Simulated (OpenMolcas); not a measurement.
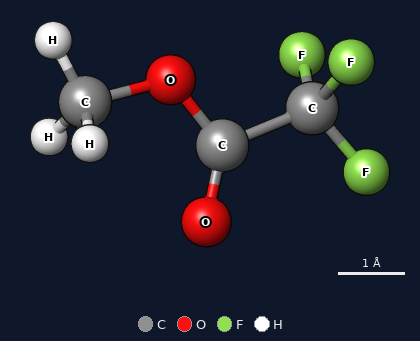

*The input geometry (ball-and-stick view, seen at a tilt).*

Bond lengths as drawn: C–C 1.56 Å, C–F 1.33 to 1.34 Å, C–H 1.09 Å and C–O 1.19 to 1.43 Å.

## Single-point calculation of C3H3F3O2 (part 1 of 2)

- system: C3H3F3O2, SMILES COC(=O)C(F)(F)F
- method: CASPT2/ANO-R1, sfX2C (OpenMolcas 26.06)

The geometry comes from this level: GFN2-xTB.

## Input
```
&gateway
coord
struct.xyz
basis
ANO-R1
group
NoSym
ricd
&seward
&rasscf
fileorb
$CurrDir/step2.RasOrb
spin
1
nactel
2 0 0
inactive
31
ras2
2
orblisting
Nothing
&caspt2
imaginary
0.2
```

## File struct.xyz
```
11

C      0.987730    -1.398000     0.807510
O      0.054720    -0.326710     0.654110
C     -0.011740     0.226760    -0.535910
O      0.617040    -0.058950    -1.509360
C     -1.073520     1.368810    -0.506240
F     -0.734280     2.318720     0.372910
F     -1.203690     1.946060    -1.696900
F     -2.274840     0.903140    -0.145250
H      0.923360    -1.700940     1.848720
H      1.994280    -1.055400     0.563980
H      0.720940    -2.223500     0.146440
```

Machine: 1 thread of Arm Neoverse V2, 24 GiB of memory available, shared host.

Launched with:
```bash
export MOLCAS_MEM=1860
pymolcas step3.inp > step3.log
```

## The program's output
```
--- Start Module: gateway ---

                                              &GATEWAY

                       available to each process: 1.9 GB of memory, 1 thread

++    Symmetry information:
      ---------------------

                    Character Table for C1

                             E
                    a        1  x, y, xy, Rz, z, xz, Ry, yz, Rx, I
--

++    Basis set information:
      ----------------------

      Basis set label: C.ANO-R...3S2P1D.

      Electronic valence basis set:
      ------------------
      Associated Effective Charge   6.000000 au
      Associated Actual Charge      6.000000 au
      Nuclear Model: Finite nucleus - Gaussian distribution
        Gaussian exponent, Xi/bohr**(-2):  6.80775E+08

      Shell  nPrim  nBasis  Cartesian Spherical Contaminant
         s      12       3        X
         p       7       2        X
         d       3       1                 X

      Basis set label: O.ANO-R...3S2P1D.

      Electronic valence basis set:
      ------------------
      Associated Effective Charge   8.000000 au
      Associated Actual Charge      8.000000 au
      Nuclear Model: Finite nucleus - Gaussian distribution
        Gaussian exponent, Xi/bohr**(-2):  5.86314E+08

      Shell  nPrim  nBasis  Cartesian Spherical Contaminant
         s      13       3        X
         p       8       2        X
         d       4       1                 X

      Basis set label: C.ANO-R...3S2P1D.

      Electronic valence basis set:
      ------------------
      Associated Effective Charge   6.000000 au
      Associated Actual Charge      6.000000 au
      Nuclear Model: Finite nucleus - Gaussian distribution
        Gaussian exponent, Xi/bohr**(-2):  6.80775E+08

      Shell  nPrim  nBasis  Cartesian Spherical Contaminant
         s      12       3        X
         p       7       2        X
         d       3       1                 X

      Basis set label: O.ANO-R...3S2P1D.

      Electronic valence basis set:
      ------------------
      Associated Effective Charge   8.000000 au
      Associated Actual Charge      8.000000 au
      Nuclear Model: Finite nucleus - Gaussian distribution
        Gaussian exponent, Xi/bohr**(-2):  5.86314E+08

      Shell  nPrim  nBasis  Cartesian Spherical Contaminant
         s      13       3        X
         p       8       2        X
         d       4       1                 X

      Basis set label: C.ANO-R...3S2P1D.

      Electronic valence basis set:
      ------------------
      Associated Effective Charge   6.000000 au
      Associated Actual Charge      6.000000 au
      Nuclear Model: Finite nucleus - Gaussian distribution
        Gaussian exponent, Xi/bohr**(-2):  6.80775E+08

      Shell  nPrim  nBasis  Cartesian Spherical Contaminant
         s      12       3        X
         p       7       2        X
         d       3       1                 X

      Basis set label: F.ANO-R...3S2P1D.

      Electronic valence basis set:
      ------------------
      Associated Effective Charge   9.000000 au
      Associated Actual Charge      9.000000 au
      Nuclear Model: Finite nucleus - Gaussian distribution
        Gaussian exponent, Xi/bohr**(-2):  5.35469E+08

      Shell  nPrim  nBasis  Cartesian Spherical Contaminant
         s      13       3        X
         p       8       2        X
         d       4       1                 X

      Basis set label: H.ANO-R...2S1P.

      Electronic valence basis set:
      ------------------
      Associated Effective Charge   1.000000 au
      Associated Actual Charge      1.000000 au
      Nuclear Model: Finite nucleus - Gaussian distribution
        Gaussian exponent, Xi/bohr**(-2):  2.12482E+09

      Shell  nPrim  nBasis  Cartesian Spherical Contaminant
         s       7       2        X
         p       4       1        X
--

++    Molecular structure info:
      -------------------------

                    ************************************************
                    **** Cartesian Coordinates / bohr, angstrom ****
                    ************************************************

     Center  Label                x              y              z                     x              y              z
        1      C1               1.866539      -2.641837       1.525973              0.987730      -1.398000       0.807510
        2      O2               0.103406      -0.617392       1.236089              0.054720      -0.326710       0.654110
        3      C3              -0.022185       0.428514      -1.012723             -0.011740       0.226760      -0.535910
        4      O4               1.166037      -0.111399      -2.852277              0.617040      -0.058950      -1.509360
        5      C5              -2.028659       2.586676      -0.956655             -1.073520       1.368810      -0.506240
        6      F6              -1.387588       4.381746       0.704698             -0.734280       2.318720       0.372910
        7      F7              -2.274644       3.677520      -3.206676             -1.203690       1.946060      -1.696900
        8      F8              -4.298825       1.706687      -0.274483             -2.274840       0.903140      -0.145250
        9      H9               1.744898      -3.214311       3.493574              0.923360      -1.700940       1.848720
       10      H10              3.768643      -1.994417       1.065768              1.994280      -1.055400       0.563980
       11      H11              1.362379      -4.201806       0.276731              0.720940      -2.223500       0.146440

                    ***************************************
                    *    InterNuclear Distances / bohr    *
                    ***************************************

               1 C1            2 O2            3 C3            4 O4            5 C5            6 F6
    1 C1       0.000000
    2 O2       2.700194        0.000000
    3 C3       4.409004        2.483314        0.000000
    4 O4       5.105183        4.254403        2.255513        0.000000
    5 C5       6.976629        4.429433        2.947328        4.591195        0.000000
    6 F6       7.784250        5.243741        4.521272        6.273868        2.528505        0.000000
    7 F7       8.915248        6.621145        4.521398        5.130282        2.512578        4.072057
    8 F8       7.756482        5.202192        4.524198        6.309926        2.528516        4.073086
    9 H9       2.052798        3.812443        6.058009        7.087522        8.227741        8.677003
   10 H10      2.061296        3.919078        4.955916        5.066596        7.660634        8.208078
   11 H11      2.061137        3.918342        5.001957        5.153705        7.687904        9.023460

               7 F7            8 F8            9 H9           10 H10          11 H11
    7 F7       0.000000
    8 F8       4.071762        0.000000
    9 H9      10.418609        8.656850        0.000000
   10 H10      9.324483        8.976552        3.387910        0.000000
   11 H11      9.351249        8.201424        3.386672        3.359353        0.000000

                    *******************************************
                    *    InterNuclear Distances / angstrom    *
                    *******************************************

               1 C1            2 O2            3 C3            4 O4            5 C5            6 F6
    1 C1       0.000000
    2 O2       1.428881        0.000000
    3 C3       2.333144        1.314113        0.000000
    4 O4       2.701546        2.251333        1.193566        0.000000
    5 C5       3.691873        2.343955        1.559659        2.429556        0.000000
    6 F6       4.119248        2.774868        2.392554        3.319988        1.338027        0.000000
    7 F7       4.717746        3.503759        2.392621        2.714829        1.329599        2.154840
    8 F8       4.104554        2.752882        2.394102        3.339069        1.338033        2.155384
    9 H9       1.086294        2.017458        3.205760        3.750555        4.353933        4.591672
   10 H10      1.090791        2.073887        2.622558        2.681127        4.053833        4.343528
   11 H11      1.090707        2.073497        2.646922        2.727223        4.068264        4.775010

               7 F7            8 F8            9 H9           10 H10          11 H11
    7 F7       0.000000
    8 F8       2.154684        0.000000
    9 H9       5.513290        4.581008        0.000000
   10 H10      4.934304        4.750186        1.792805        0.000000
   11 H11      4.948468        4.340007        1.792150        1.777693        0.000000

                    **************************************
                    *    Valence Bond Angles / degree    *
                    **************************************
                          Atom centers                 Phi
                      2 O2       1 C1       9 H9       105.86
                      2 O2       1 C1      10 H10      110.07
                      2 O2       1 C1      11 H11      110.04
                      9 H9       1 C1      10 H10      110.87
                      9 H9       1 C1      11 H11      110.82
                     10 H10      1 C1      11 H11      109.15
                      1 C1       2 O2       3 C3       116.49
                      2 O2       3 C3       4 O4       127.67
                      2 O2       3 C3       5 C5       109.00
                      4 O4       3 C3       5 C5       123.33
                      3 C3       5 C5       6 F6       111.08
                      3 C3       5 C5       7 F7       111.56
                      3 C3       5 C5       8 F8       111.19
                      6 F6       5 C5       7 F7       107.76
                      6 F6       5 C5       8 F8       107.30
                      7 F7       5 C5       8 F8       107.75

           ***************************************************************
           *              Valence Dihedral Angles / degree               *
           ***************************************************************
                    Atom centers                       Phi1     Phi2     Theta
           3 C3       2 O2       1 C1       9 H9        116.49   105.86   178.25
           3 C3       2 O2       1 C1      10 H10       116.49   110.07    58.38
           3 C3       2 O2       1 C1      11 H11       116.49   110.04   -61.96
           1 C1       2 O2       3 C3       4 O4        116.49   127.67    -0.02
           1 C1       2 O2       3 C3       5 C5        116.49   109.00  -179.86
           2 O2       3 C3       5 C5       6 F6        109.00   111.08    61.13
           2 O2       3 C3       5 C5       7 F7        109.00   111.56  -178.62
           2 O2       3 C3       5 C5       8 F8        109.00   111.19   -58.30
           4 O4       3 C3       5 C5       6 F6        123.33   111.08  -118.72
           4 O4       3 C3       5 C5       7 F7        123.33   111.56     1.54
           4 O4       3 C3       5 C5       8 F8        123.33   111.19   121.85
--

            Nuclear Potential Energy            419.51416275 au

--- Stop Module: gateway /rc=_RC_ALL_IS_WELL_ ---

--- Start Module: seward ---

                                              &SEWARD

                       available to each process: 1.9 GB of memory, 1 thread

               SEWARD will generate:
                  Multipole Moment integrals up to order  2
                  Kinetic Energy integrals
                  Nuclear Attraction integrals (finite nuclei - Gaussian type)
                  One-Electron Hamiltonian integrals
                  Velocity integrals
                  Relativistic X2C integrals
                  Orbital angular momentum around ( -0.9861   1.3193  -0.6175 )
                  Velocity quadrupole around ( -0.9861   1.3193  -0.6175 )
                  Atomic mean-field integrals
                  RI decomposed two-electron repulsion integrals stored Cholesky style
                   - acCD auxiliary basis
                   - CD Threshold:   1.00E-04

                   Integrals are discarded if absolute value <: 1.00E-14
                   Integral cutoff threshold is set to       <: 1.00E-16

            Nuclear Potential Energy            419.51416275 au

      Basis set specifications :
      Symmetry species         a
      Basis functions          127

--- Stop Module: seward /rc=_RC_ALL_IS_WELL_ ---
--- Module seward spent 5 seconds ---

--- Start Module: rasscf ---

                                              &RASSCF

                       available to each process: 1.9 GB of memory, 1 thread

      Header of the ONEINT file:
      --------------------------

      OrdInt status: non-squared

      Cartesian coordinates in angstrom:
      -----------------------------------------------------
      No.  Label        X            Y            Z
      -----------------------------------------------------
       1   C1         0.98773000  -1.39800000   0.80751000
       2   O2         0.05472000  -0.32671000   0.65411000
       3   C3        -0.01174000   0.22676000  -0.53591000
       4   O4         0.61704000  -0.05895000  -1.50936000
       5   C5        -1.07352000   1.36881000  -0.50624000
       6   F6        -0.73428000   2.31872000   0.37291000
       7   F7        -1.20369000   1.94606000  -1.69690000
       8   F8        -2.27484000   0.90314000  -0.14525000
       9   H9         0.92336000  -1.70094000   1.84872000
      10   H10        1.99428000  -1.05540000   0.56398000
      11   H11        0.72094000  -2.22350000   0.14644000
      -----------------------------------------------------
      Nuclear repulsion energy =  419.51416275

++    Wave function specifications:
      -----------------------------

      Number of closed shell electrons          62
      Number of electrons in active shells       2
      Max number of holes in RAS1 space          0
      Max nr of electrons in RAS3 space          0
      Number of inactive orbitals               31
      Number of active orbitals                  2
      Number of secondary orbitals              94
      Spin quantum number                      0.0
      State symmetry                             1
--

++    Orbital specifications:
      -----------------------
```

The OpenMolcas run behind this (11 atoms in its input) needed 14 s (wall time) on one thread of Arm Neoverse V2. The machine was shared with other jobs, which can slow a run.
